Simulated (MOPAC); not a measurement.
## Run report: C₂H₇FSn (charge +1), geometry relaxation (part 1 of 2)

The run: geometry relaxation of C₂H₇FSn, charge +1, multiplicity 2. Method and program: PM6-DH+, unrestricted, dispersion DH+ (MOPAC 23.2.5).

The geometry was optimised with PM6-DH+.

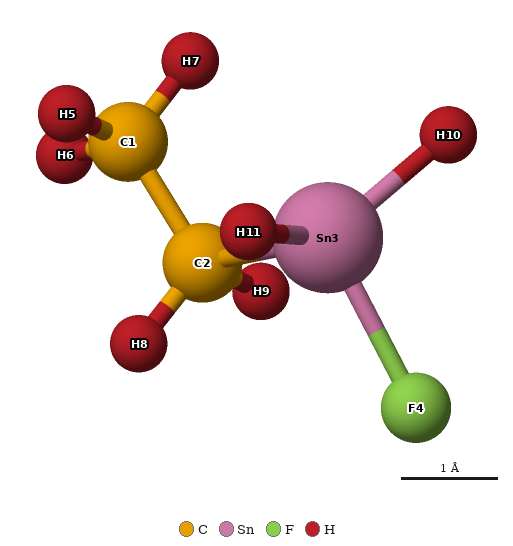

Figure 1. The input geometry (ball-and-stick view, seen at a tilt; atoms are numbered from 1 in the order of the input). Sticks mark near contacts. Bond lengths as drawn: C–C 1.51 Å, C–H 1.10 Å, C–Sn 2.16 Å, F–Sn 2.01 Å and H–Sn 1.69 Å.

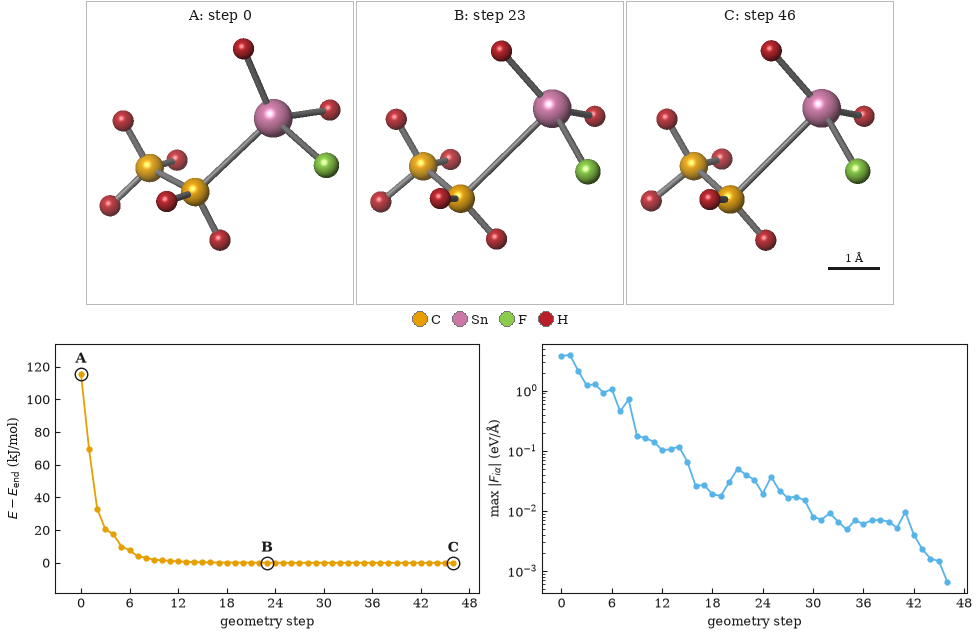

Figure 2. Frames of the relaxation (ball-and-stick view, seen at a tilt) above the curves, on which the letters mark them (steps are counted from 0).

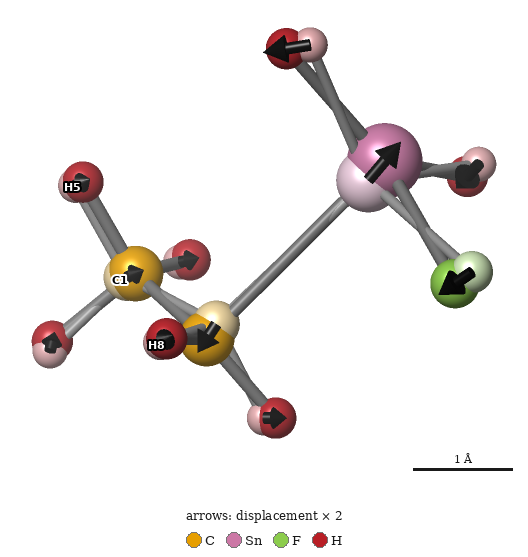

Figure 3. Start (faint) and end (solid) with the displacements as black arrows, magnified 2 times (ball-and-stick view, seen at a tilt). The two geometries are laid on each other by the best rigid fit. The atom that moves furthest after the best rigid fit is Sn3 (0.26 Å). By element the largest moves are Sn 0.26 Å, H 0.25 Å, F 0.22 Å, C 0.18 Å. Distances before and after: C2–Sn3 2.164 → 2.586 Å, C1–C2 1.512 → 1.453 Å, Sn3–F4 2.007 → 1.959 Å, C1–H6 1.100 → 1.130 Å. Among the angles that change: H10–Sn3–H11 119.9° → 137.4°, C2–Sn3–F4 101.6° → 85.8°, C2–Sn3–H10 113.0° → 97.9°. Over 46 geometry steps the energy falls by 115.7 kJ/mol. Largest force component: 3.8 eV/Å at the start, 0.00066 eV/Å at the end. (Atoms are counted from 1 in the order of the input.)

These pictures come from the run below.

## The input (mol.mop)
```
PM6-DH+ DISP GNORM=0.05 CHARGE=1 DOUBLET CYCLES=300 AUX(PRECISION=9) THREADS=1
C2H7FSn

C -0.197156 1 1.344950 1 0.905507 1
C -0.729282 1 0.094792 1 0.241478 1
Sn 0.840503 1 -0.947132 1 -0.823479 1
F -0.170268 1 -2.479411 1 -1.635285 1
H 0.581829 1 1.127684 1 1.645837 1
H -1.000629 1 1.869038 1 1.444724 1
H 0.209760 1 2.062548 1 0.183183 1
H -1.166335 1 -0.596957 1 0.973489 1
H -1.531634 1 0.326254 1 -0.471652 1
H 1.399200 1 -0.099304 1 -2.169598 1
H 1.938132 1 -1.712159 1 0.202644 1
```

Launched with:
```bash
mopac mol.mop
```

## The program's output
```
MOPAC v23.2.5
PM6-DH+ CALCULATION RESULTS

 *  PM6-DH+    - CORRECT DISPERSION AND HYDROGEN BOND TERMS USING PM6-DH+
 *  DOUBLET    - SPIN STATE DEFINED AS A DOUBLET
 *
 *
 *
 *                 CHARGE ON SYSTEM = +1
 *
 *
 *
 *  THREADS=1  - MULTI-THREADING NOT USED
 *  CYCLES=    - DO A MAXIMUM OF 300 STEPS
 *  GNORM      - EXIT WHEN GRADIENT NORM DROPS BELOW 0.050
 *  AUX        - OUTPUT AUXILIARY INFORMATION
 *  DISP       - PRINT DISPERSION AND HYDROGEN BOND ENERGIES
PM6-DH+ DISP GNORM=0.05 CHARGE=1 DOUBLET CYCLES=300 AUX(PRECISION=9) THREADS=1
 C2H7FSn

   ATOM   CHEMICAL          X               Y               Z
  NUMBER   SYMBOL      (ANGSTROMS)     (ANGSTROMS)     (ANGSTROMS)

     1       C         -0.19715600  *   1.34495000  *   0.90550700  *
     2       C         -0.72928200  *   0.09479200  *   0.24147800  *
     3      Sn          0.84050300  *  -0.94713200  *  -0.82347900  *
     4       F         -0.17026800  *  -2.47941100  *  -1.63528500  *
     5       H          0.58182900  *   1.12768400  *   1.64583700  *
     6       H         -1.00062900  *   1.86903800  *   1.44472400  *
     7       H          0.20976000  *   2.06254800  *   0.18318300  *
     8       H         -1.16633500  *  -0.59695700  *   0.97348900  *
     9       H         -1.53163400  *   0.32625400  *  -0.47165200  *
    10       H          1.39920000  *  -0.09930400  *  -2.16959800  *
    11       H          1.93813200  *  -1.71215900  *   0.20264400  *

          CARTESIAN COORDINATES

    NO.       ATOM           X           Y           Z

     1         C         -0.1972      1.3450      0.9055
     2         C         -0.7293      0.0948      0.2415
     3        Sn          0.8405     -0.9471     -0.8235
     4         F         -0.1703     -2.4794     -1.6353
     5         H          0.5818      1.1277      1.6458
     6         H         -1.0006      1.8690      1.4447
     7         H          0.2098      2.0625      0.1832
     8         H         -1.1663     -0.5970      0.9735
     9         H         -1.5316      0.3263     -0.4717
    10         H          1.3992     -0.0993     -2.1696
    11         H          1.9381     -1.7122      0.2026

 "Third-Generation Hydrogen-Bonding Corrections for Semiempirical QM Methods and Force Fields"

           Empirical Formula: C2 H7 Sn F  =    11 atoms

      MOLECULAR POINT GROUP   :   Cs

 DOUBLET STATE CALCULATION

          UHF CALCULATION, NO. OF ALPHA ELECTRONS =   13
                           NO. OF BETA  ELECTRONS =   12

          Geometry optimization using EF

          *********************************************
          *                                           *
          *                 WARNING                   *
          *                                           *
          *********************************************

          Dispersion parameters missing for Tin

          *********************************************
          *                                           *
          *              END OF WARNING               *
          *                                           *
          *********************************************

          DIAGONAL MATRIX USED AS START HESSIAN

 CYCLE:     1 TIME:   0.000 TIME LEFT:  2.00D  GRAD.:   183.400 HEAT:  178.2924
 CYCLE:     2 TIME:   0.000 TIME LEFT:  2.00D  GRAD.:   192.125 HEAT:  167.2374
 CYCLE:     3 TIME:   0.008 TIME LEFT:  2.00D  GRAD.:    97.449 HEAT:  158.5622
 CYCLE:     4 TIME:   0.000 TIME LEFT:  2.00D  GRAD.:    52.813 HEAT:  155.5752
 CYCLE:     5 TIME:   0.000 TIME LEFT:  2.00D  GRAD.:    63.825 HEAT:  154.8205
 CYCLE:     6 TIME:   0.000 TIME LEFT:  2.00D  GRAD.:    44.244 HEAT:  153.0237
 CYCLE:     7 TIME:   0.008 TIME LEFT:  2.00D  GRAD.:    44.360 HEAT:  152.4932
 CYCLE:     8 TIME:   0.000 TIME LEFT:  2.00D  GRAD.:    24.372 HEAT:  151.5875
 CYCLE:     9 TIME:   0.000 TIME LEFT:  2.00D  GRAD.:    28.550 HEAT:  151.4080
 CYCLE:    10 TIME:   0.000 TIME LEFT:  2.00D  GRAD.:     9.599 HEAT:  151.0950
 CYCLE:    11 TIME:   0.000 TIME LEFT:  2.00D  GRAD.:     6.769 HEAT:  151.0106
 CYCLE:    12 TIME:   0.000 TIME LEFT:  2.00D  GRAD.:     5.411 HEAT:  150.9268
 CYCLE:    13 TIME:   0.008 TIME LEFT:  2.00D  GRAD.:     5.332 HEAT:  150.8390
 CYCLE:    14 TIME:   0.000 TIME LEFT:  2.00D  GRAD.:     6.076 HEAT:  150.8007
 CYCLE:    15 TIME:   0.000 TIME LEFT:  2.00D  GRAD.:     5.141 HEAT:  150.7488
 CYCLE:    16 TIME:   0.000 TIME LEFT:  2.00D  GRAD.:     3.404 HEAT:  150.7118
 CYCLE:    17 TIME:   0.000 TIME LEFT:  2.00D  GRAD.:     1.571 HEAT:  150.6897
 CYCLE:    18 TIME:   0.000 TIME LEFT:  2.00D  GRAD.:     1.458 HEAT:  150.6859
 CYCLE:    19 TIME:   0.000 TIME LEFT:  2.00D  GRAD.:     0.968 HEAT:  150.6837
 CYCLE:    20 TIME:   0.008 TIME LEFT:  2.00D  GRAD.:     1.014 HEAT:  150.6810
 CYCLE:    21 TIME:   0.000 TIME LEFT:  2.00D  GRAD.:     1.498 HEAT:  150.6763
 CYCLE:    22 TIME:   0.000 TIME LEFT:  2.00D  GRAD.:     1.988 HEAT:  150.6708
 CYCLE:    23 TIME:   0.000 TIME LEFT:  2.00D  GRAD.:     1.640 HEAT:  150.6656
 CYCLE:    24 TIME:   0.000 TIME LEFT:  2.00D  GRAD.:     1.373 HEAT:  150.6604
 CYCLE:    25 TIME:   0.008 TIME LEFT:  2.00D  GRAD.:     1.219 HEAT:  150.6572
 CYCLE:    26 TIME:   0.000 TIME LEFT:  2.00D  GRAD.:     2.124 HEAT:  150.6517
 CYCLE:    27 TIME:   0.000 TIME LEFT:  2.00D  GRAD.:     1.231 HEAT:  150.6478
 CYCLE:    28 TIME:   0.000 TIME LEFT:  2.00D  GRAD.:     0.733 HEAT:  150.6450
 CYCLE:    29 TIME:   0.000 TIME LEFT:  2.00D  GRAD.:     0.798 HEAT:  150.6429
 CYCLE:    30 TIME:   0.008 TIME LEFT:  2.00D  GRAD.:     0.797 HEAT:  150.6421
 CYCLE:    31 TIME:   0.000 TIME LEFT:  2.00D  GRAD.:     0.454 HEAT:  150.6406
 CYCLE:    32 TIME:   0.000 TIME LEFT:  2.00D  GRAD.:     0.326 HEAT:  150.6403
 CYCLE:    33 TIME:   0.000 TIME LEFT:  2.00D  GRAD.:     0.381 HEAT:  150.6401
 CYCLE:    34 TIME:   0.000 TIME LEFT:  2.00D  GRAD.:     0.281 HEAT:  150.6399
 CYCLE:    35 TIME:   0.000 TIME LEFT:  2.00D  GRAD.:     0.259 HEAT:  150.6395
 CYCLE:    36 TIME:   0.008 TIME LEFT:  2.00D  GRAD.:     0.339 HEAT:  150.6393
 CYCLE:    37 TIME:   0.000 TIME LEFT:  2.00D  GRAD.:     0.350 HEAT:  150.6391
 CYCLE:    38 TIME:   0.000 TIME LEFT:  2.00D  GRAD.:     0.341 HEAT:  150.6389
 CYCLE:    39 TIME:   0.000 TIME LEFT:  2.00D  GRAD.:     0.336 HEAT:  150.6387
 CYCLE:    40 TIME:   0.000 TIME LEFT:  2.00D  GRAD.:     0.292 HEAT:  150.6383
 CYCLE:    41 TIME:   0.000 TIME LEFT:  2.00D  GRAD.:     0.217 HEAT:  150.6382
 CYCLE:    42 TIME:   0.008 TIME LEFT:  2.00D  GRAD.:     0.517 HEAT:  150.6380
 CYCLE:    43 TIME:   0.000 TIME LEFT:  2.00D  GRAD.:     0.231 HEAT:  150.6378
 CYCLE:    44 TIME:   0.000 TIME LEFT:  2.00D  GRAD.:     0.098 HEAT:  150.6376
 CYCLE:    45 TIME:   0.000 TIME LEFT:  2.00D  GRAD.:     0.081 HEAT:  150.6376
 CYCLE:    46 TIME:   0.000 TIME LEFT:  2.00D  GRAD.:     0.064 HEAT:  150.6376
 CYCLE:    47 TIME:   0.000 TIME LEFT:  2.00D  GRAD.:     0.039 HEAT:  150.6376

     GRADIENT =  0.03947 IS LESS THAN CUTOFF =  0.05000

 -------------------------------------------------------------------------------
 PM6-DH+ DISP GNORM=0.05 CHARGE=1 DOUBLET CYCLES=300 AUX(PRECISION=9) THREADS=1
 C2H7FSn

     GEOMETRY OPTIMISED USING EIGENVECTOR FOLLOWING (EF).
     SCF FIELD WAS ACHIEVED

                              PM6-DH+ CALCULATION

          FINAL HEAT OF FORMATION =        150.63759 KCAL/MOL =     630.26766 KJ/MOL

          TOTAL ENERGY            =     -20216.35320 KCAL/MOL = ELECTRONIC ENERGY + CORE-CORE REPULSION
          ENERGY OF ATOMS         =      20367.43050 KCAL/MOL
                              SUM =        151.07729 KCAL/MOL
          DISPERSION ENERGY       =         -0.43971 KCAL/MOL
                              SUM =        150.63759 KCAL/MOL = FINAL HEAT OF FORMATION

          TOTAL ENERGY            =       -876.66405 EV
          ELECTRONIC ENERGY       =      -2363.43688 EV
          CORE-CORE REPULSION     =       1486.77283 EV
          COSMO AREA              =        131.40 SQUARE ANGSTROMS
          COSMO VOLUME            =        124.87 CUBIC ANGSTROMS

          GRADIENT NORM           =          0.03947          =       0.01190 PER ATOM
          IONIZATION POTENTIAL    =         14.903470 EV
          ALPHA SOMO LUMO (EV)    =        -14.903 -5.173
          BETA  SOMO LUMO (EV)    =        -17.183 -6.822
          NO. OF ALPHA ELECTRONS  =         13
          NO. OF BETA  ELECTRONS  =         12
          MOLECULAR WEIGHT        =        168.7657         POINT GROUP:  Cs

          MOLECULAR DIMENSIONS (Angstroms)

            Atom       Atom       Distance
            H     6    F     4     5.19110
            H     8    H    10     3.77664
            H     9    H    11     3.72613

          SCF CALCULATIONS        =         49

          WALL-CLOCK TIME         =      0.078 SECONDS
          COMPUTATION TIME        =      0.071 SECONDS

   ATOM   CHEMICAL          X               Y               Z
  NUMBER   SYMBOL      (ANGSTROMS)     (ANGSTROMS)     (ANGSTROMS)

     1       C         -0.21461672  *   1.28303578  *   0.86968705  *
     2       C         -0.93951632  *   0.14510131  *   0.32908965  *
     3      Sn          1.00879212  *  -1.01720973  *  -0.91165132  *
     4       F         -0.33157237  *  -2.32119074  *  -1.49387568  *
     5       H          0.55451702  *   1.05648467  *   1.62551764  *
     6       H         -0.95524264  *   1.90655311  *   1.45311166  *
     7       H          0.17755390  *   2.00431853  *   0.13466719  *
     8       H         -1.18764679  *  -0.70048858  *   0.96884806  *
     9       H         -1.57259754  *   0.26608062  *  -0.54907581  *
    10       H          1.24910803  *   0.14247065  *  -2.10327484  *
    11       H          1.82474617  *  -1.58471949  *   0.44292206  *

                             CARTESIAN COORDINATES
```
